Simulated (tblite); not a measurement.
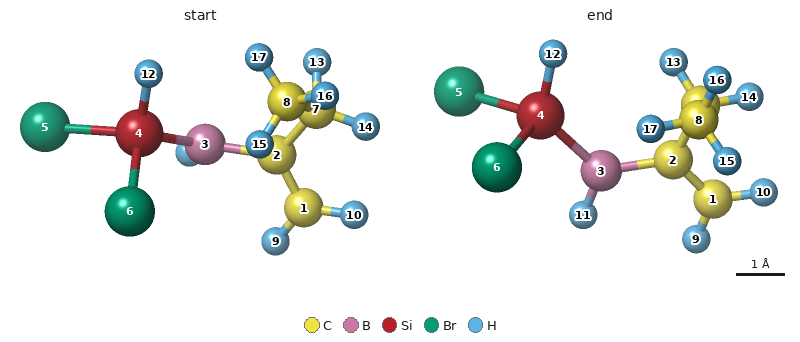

The structure of C₄H₉BBr₂Si before (left) and after (right) a relaxation, at one scale.

Style: ball-and-stick. Shown from a free direction.

All numbers below come from tblite 0.8.0, GFN2-xTB geometry optimisation, gas phase. 

> Summarise the run.

The atom that moves furthest after the best rigid fit is H17 (1.60 Å). Largest moves by element: H 1.60 Å, Br 1.17 Å, B 0.61 Å, C 0.48 Å, Si 0.42 Å. Near-neighbour distances that change, for instance: C8–H16 1.136 → 1.087 Å, B3–Si4 1.909 → 1.944 Å, C7–H13 1.127 → 1.093 Å, Si4–H12 1.488 → 1.460 Å. Bond angles that change, for instance: B3–Si4–H12 110.9° → 126.9°, Br5–Si4–H12 108.2° → 100.8°, H9–C1–H10 123.3° → 116.0°. Among other motions, groups turn about C2–B3 by about 55°, B3–Si4 by about 45°, C7–C8 by about 40°. Over 165 geometry steps the energy falls by 53.2 kJ/mol.

Cost: the GFN2-xTB geometry optimisation behind this (17 atoms in its input) took 1.8 s of wall time on one thread of Arm Neoverse V1, with a peak memory of 0.18 GiB. The host was shared with other jobs, which can slow a run.
